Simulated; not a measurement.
# Simulated STM of 1T-CoClI, 2 layers, AA, part 4 of 4

Aim: Tersoff-Hamann images and vacuum spectra of 1T-CoClI, 2 layers, AA.

Plane-wave DFT, r2SCAN-D4, built-in PAW (the session's first sound run).

So far, decay constant at -1.5 V (Å⁻¹): step 3 (images and spectra, r2SCAN-D4) 1.55; step 4 (another functional: hamiltonian.xc = "rpbe") 1.48; step 5 (another functional: hamiltonian.xc = "lda") 1.48.

## Step 7: Varying the input: scf.algorithm = "direct_min"

Level of this step: plane-wave DFT, r2SCAN-D4, built-in PAW; Tersoff-Hamann images.

Another changed input: it repeats the earlier run that gave the images with scf.algorithm to direct_min; its output block differs too.

Input file input.yaml:

```yaml
crystal:
  lattice:
    - [3.8104968541, 0.0, 0.0]
    - [-1.905248427, 3.2999870767, 0.0]
    - [0.0, 0.0, 26.0768456913]
  atoms:
    - { symbol: I, position: [0.6666666667, 0.3333333333, 0.3259596694], spin: 0.17 }
    - { symbol: Co, position: [0.0, 0.0, 0.3896969245], spin: 2.54 }
    - { symbol: Cl, position: [0.3333333333, 0.6666666667, 0.4349824617], spin: 0.12 }
    - { symbol: I, position: [0.6666666667, 0.3333333333, 0.5648431412], spin: -0.17 }
    - { symbol: Co, position: [0.0, 0.0, 0.6285468759], spin: -2.54 }
    - { symbol: Cl, position: [0.3333333333, 0.6666666667, 0.6740403306], spin: -0.12 }
magnetization:
  spin_polarized: true
kpoints:
  mp_grid: { grid: [18, 18, 1] }
hamiltonian:
  xc: r2scan
  dispersion: d4
scf:
  occupations: { method: fermi_dirac, width: 0.05 }
  convergence: { dr2_threshold: 1.0e-09 }
  n_extra_bands: 13
  algorithm: direct_min
efield:
  axis: 3
  dipole_correction: true
  ramp_position: 0.97
  ramp_width: 0.06
output:
  band_densities: [{ e_range: [-1.5, 0] }, { e_range: [0, 1.5] }]
  write_potential: true
  write_density: true
  volumetric_format: npy
```

On the command line:

```
> dft run input.yaml --threads 4 --pin off --max-ram 12288MiB --backend cpu --events-out ev --progress --plain --runs-dir out
```

Numbers of over 12 decimals in the logs are rounded to 6 here.

What it wrote:

```text
[...]
Crystal: 6 atoms, lattice volume = 327.906 Å³
Basis set: ecut = 500 eV, 8201 PW (Γ), exchange–correlation on 120×120×768 points (64 copies of the dense FFT grid, shifted against one another)
Bands: 54, of which v1, the nominal top of the filled ones, is band 41 counted from 1 (40 counted from 0)
Symmetry: 6 space group operations
k-points: 37 of 324 (time reversal used)
[...]
Starting moments: Σ|m| = 5.66 μB on 6 of 6 sites
[...]
SCF iter  15: F=-27490.097702 eV  HF=-27490.097702 eV  |F-HF|=9.09e-11  |Δ(HF+E_count)|=  7.28e-12  Δρ=5.61e-8 (↑5.61e-8 ↓4.88e-8)  dr2=3.02e-11  dr2_τ=2.80e-13  dr2_m=1.49e-12  M=-0.000 μB ∫|m|=6.104 μB  ethr=2.44e-12 (applied; sched 1.00e-12)  p=-0.059 e·Å  D=-3.25e-2 V/Å  ΔV_dip=0.85 eV  dr2_dipole=3.68e-13  V_vac-E_F(+/−)=5.92/5.07 eV  ⟨swp⟩=3.1  Hψ=7407  notcnv=0
SCF 1 converged in 15 iterations: F = -27490.097702 eV  dr2 = 3.02e-11
[...]
Symmetry: 2 space group operations
k-points: 91 of 324 (time reversal used)
[...]
SCF iter   1: F=—  HF=-27490.097702 eV  |F-HF|=—  |Δ(HF+E_count)|=         —  Δρ=3.02e-7 (↑3.02e-7 ↓2.99e-7)  dr2=3.07e-10  dr2_τ=8.94e-12  dr2_m=1.28e-10  M=-0.000 μB ∫|m|=6.104 μB  ethr=3.82e-12 (applied; sched 1.00e-12)  p=-0.059 e·Å  D=-3.25e-2 V/Å  ΔV_dip=0.85 eV  dr2_dipole=3.06e-13  V_vac-E_F(+/−)=5.92/5.07 eV  ⟨swp⟩=7.7  Hψ=47364  notcnv=0
[...]
SCF converged after 15 iterations
Magnetization: -0.0000 μB (41.0000 up, 41.0000 down)
Absolute magnetization: 6.1003 μB (∫|ρ↑−ρ↓|, with the PAW one-centre terms)
[...]
Per-site moments (μB) at R_I (Å): [(0.169504, 1.137366), (2.541597, 1.029970), (0.120965, 1.029970), (-0.166875, 1.137148), (-2.544397, 1.031030), (-0.122211, 1.031030)]
Free energy (F): -27490.097702 eV
[...]
Internal energy: -27490.097133 eV  (E = F + TS)
E sigma→0 (E₀):  -27490.097418 eV
Entropy (-TS):   -0.000569 eV (-0.095 meV/atom)
Fermi energy:    0.368973 eV
Dipole field:    D = -0.032489 V/Å  (p = -0.058874 e·Å, saw-weighted, corrected)
Work function:   Φ+ = 5.9218 eV   Φ− = 5.0745 eV
[...]
--- Band table (eV; the first three rows and the last of 74) ---
  k-point 0 ↑: bands = [... 37 lower, -0.4793, -0.4793, -0.1884, -0.1884, 1.1447, 2.4039, 2.4039, 3.5746, ... 9 higher]
  k-point 1 ↑: bands = [... 37 lower, -0.5937, -0.4682, -0.3545, -0.2182, 1.1714, 2.3196, 2.3826, 3.6806, ... 9 higher]
  k-point 2 ↑: bands = [... 37 lower, -0.8122, -0.7719, -0.4431, -0.2976, 1.2200, 2.1380, 2.3267, 3.9630, ... 9 higher]
  k-point 36 ↓: bands = [... 37 lower, -1.4508, -1.1454, -0.9693, -0.6845, 0.6444, 1.3049, 1.7509, 4.7774, ... 9 higher]
--- Band densities, each state counted as filled ---
  window                                       electrons  max residual (eV)  cut levels
  e_range: [-1.5, 0]                 2.891975 + 2.756173             1.8e-5           0
  e_range: [0, 1.5]                  1.413580 + 2.919753             4.4e-4           0
```

Run time: 9.2 min. Hardware: 4 threads of Arm Neoverse V1, shared host; peak memory 5.9 GiB; 36 min of CPU time.

Numbers from this step:

```
energy at zero smearing        : -27490.0974 eV
site moments                   : 0.1695, 2.542, 0.1210, -0.1669, -2.544, -0.1222 μB
dipole along the normal        : -0.05887 e·Å
decay constant at -1.5 V       : 1.554 Å⁻¹
decay constant at +1.5 V       : 1.302 Å⁻¹
step between the vacuum levels : 0.8472 eV
```

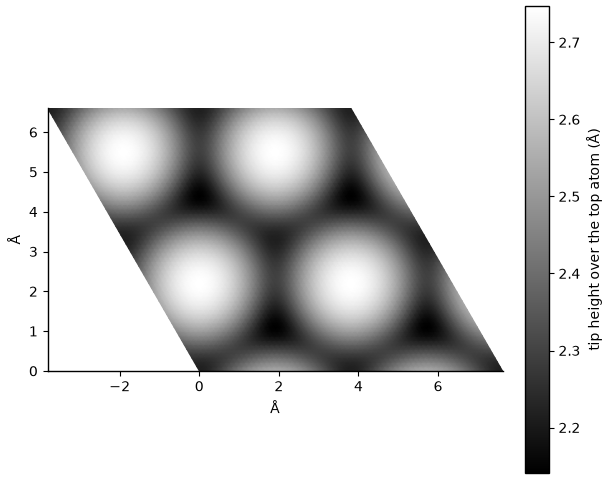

Tip height over the top atom over a1 and a2. Constant current at the density 4.156e-05 e/Å^3, sample bias -1.5 V. The cell is repeated, with its origin at the lower left corner.

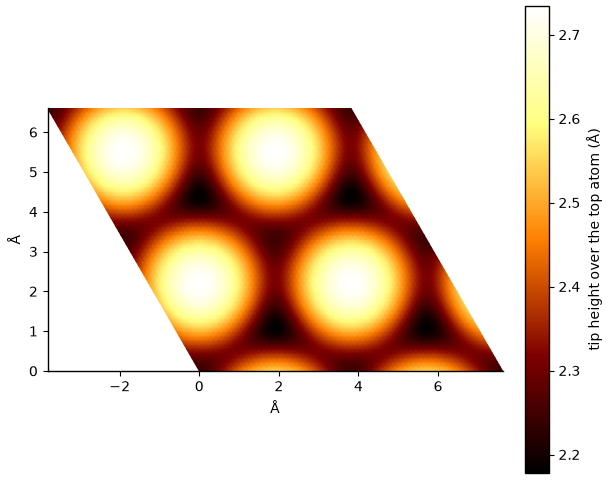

Tip height over the top atom over a1 and a2. Constant current at the density 3.053e-05 e/Å^3, sample bias -1.5 V, tip polarisation 0.4 along the up spin. The cell is repeated, with its origin at the lower left corner.

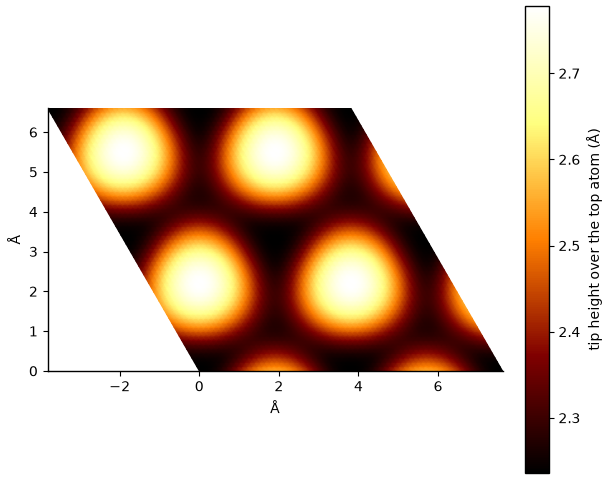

Tip height over the top atom over a1 and a2. Constant current at the density 2.515e-05 e/Å^3, sample bias +1.5 V. The cell is repeated, with its origin at the lower left corner.

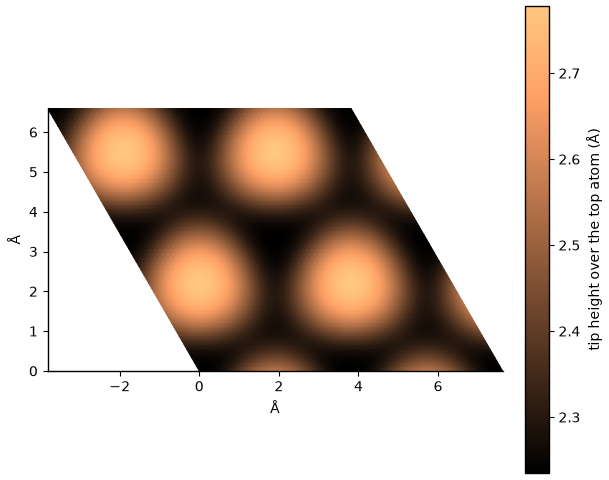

Tip height over the top atom over a1 and a2. Constant current at the density 3.498e-05 e/Å^3, sample bias +1.5 V, tip polarisation 0.4 along the up spin. The cell is repeated, with its origin at the lower left corner.

```
                                                     quantity  this run  earlier run  difference
                                dipole along the normal (e·Å)  -0.05887     -0.05887      2.9e-7
                               decay constant at -1.5 V (Å⁻¹)     1.554        1.554     -1.3e-6
               corrugation at -1.5 V, setpoint from 2.5 Å (Å)    0.6085       0.6085     -3.3e-7
corrugation at -1.5 V, setpoint from 2.5 Å, polarised tip (Å)    0.5586       0.5586     -5.5e-7
                               decay constant at +1.5 V (Å⁻¹)     1.302        1.302      6.2e-5
               corrugation at +1.5 V, setpoint from 2.5 Å (Å)    0.5455       0.5455      1.0e-6
```

Nothing in the table moves by 0.01 in its unit (for the dipole 0.5 % and 5e-5 e·Å). The run took 16 SCF cycles against 23.

## Step 8: Outcome

```yaml
filled_states_sample_bias_minus_1_v_setpoint_the_mean_density_at_2p5_a: corrugation 0.39 Å, highest over Cl
filled_states_sample_bias_minus_1_v_setpoint_the_mean_density_at_4_a: corrugation 0.13 Å, highest over Cl
filled_states_sample_bias_minus_1p5_v_setpoint_the_mean_density_at_2p5_a: corrugation 0.61 Å, highest over Cl
filled_states_sample_bias_minus_1p5_v_setpoint_the_mean_density_at_4_a: corrugation 0.29 Å, highest over Cl
filled_states_sample_bias_minus_2p5_v_setpoint_the_mean_density_at_2p5_a: corrugation 0.68 Å, highest over Cl
filled_states_sample_bias_minus_2p5_v_setpoint_the_mean_density_at_4_a: corrugation 0.26 Å, highest over Cl
empty_states_sample_bias_plus_1_v_setpoint_the_mean_density_at_2p5_a: corrugation 0.90 Å, highest over Cl
empty_states_sample_bias_plus_1_v_setpoint_the_mean_density_at_4_a: corrugation 0.26 Å, highest over Cl
empty_states_sample_bias_plus_1p5_v_setpoint_the_mean_density_at_2p5_a: corrugation 0.55 Å, highest over Cl
empty_states_sample_bias_plus_1p5_v_setpoint_the_mean_density_at_4_a: corrugation 0.30 Å, highest over Cl
empty_states_sample_bias_plus_2p5_v_setpoint_the_mean_density_at_2p5_a: corrugation 0.38 Å, highest over Cl
empty_states_sample_bias_plus_2p5_v_setpoint_the_mean_density_at_4_a: corrugation 0.13 Å, highest over Cl
```

What this shows: The bright spots lie over Cl in the filled states and over Cl in the empty states, with corrugations from 0.13 to 0.90 Å. Between 3 and 5 Å the density falls as exp(−2κz) with κ from 1.23 to 1.55 Å⁻¹, so the current drops by a factor of 12 to 22 per ångström. A spin-polarised tip changes the corrugation; over all biases run the largest change is from 0.39 to 0.45 Å. Biases count from the Fermi level of the run, which lies in the gap, so windows that don't reach a band edge give no image. The Tersoff-Hamann model takes an s-wave tip and leaves out forces between tip and sample. Images nearer than 3 Å are at the edge of what it can describe. The magnetic order is the one reached from the typed start; other orders were not compared. Spin-orbit coupling is left out, which matters for the bands of elements this heavy.

[Logs are printed without paths, hosts, clocks, repeated set-up lines and the standing remarks that a program may print on its own settings, such as how far it seeks lower states.]

[Hosts, paths, dates, database ids (printed as entryN), source tags and the programs' standing remarks are cut or masked in the printed files.]
